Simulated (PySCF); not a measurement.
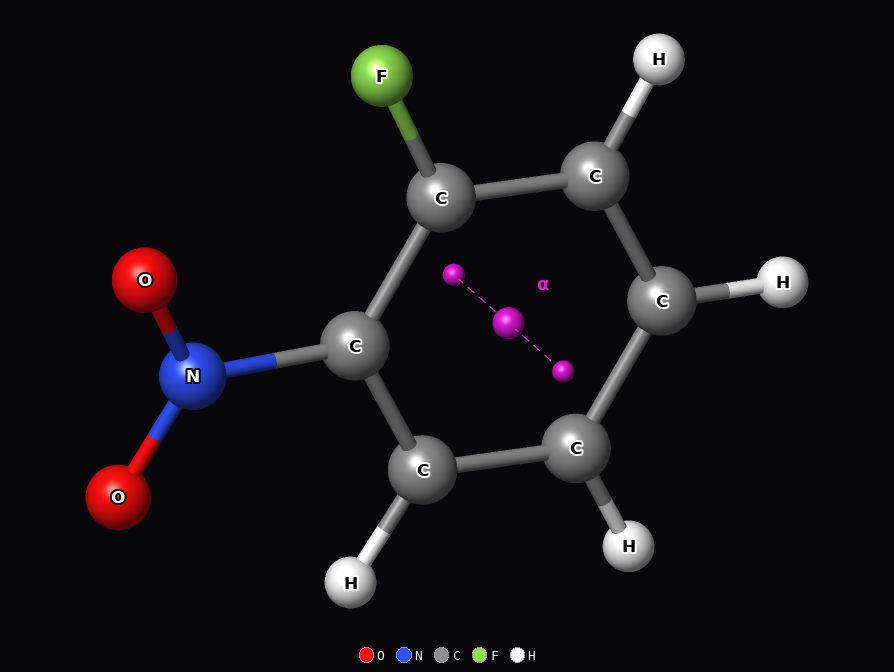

The small points mark where nucleus-independent chemical shifts (NICS) were computed: at the centre of each lettered ring and 1 Å above and below it. Computed geometry: PBE0-D3(BJ)/def2-SVP optimisation. No frequency run is at hand to confirm it as a minimum. Properties computed with GIAO ωB97X-D/pcSseg-1 NMR shielding, non-relativistic, gas phase (PySCF 2.14.0).

Give NICS(0), NICS(1) and the out-of-plane component NICS(1)zz for each ring (means of the two sides).

```csv
ring,members,NICS(0),NICS(1),NICS(1)zz
α,C6,−10.9,−11.4,−26.9
```

Values in ppm.

Question: What do the values say about the ring currents?

Answer: Ring α: diatropic, as in an aromatic ring. NICS is one index among several.

The wB97X-D/pcSseg-1 NMR shielding run behind this (14 atoms in its input) needed 55 s of wall time on one thread of Arm Neoverse V2, with a peak memory of 1.1 GiB. The host was shared with other jobs, which can slow a run.
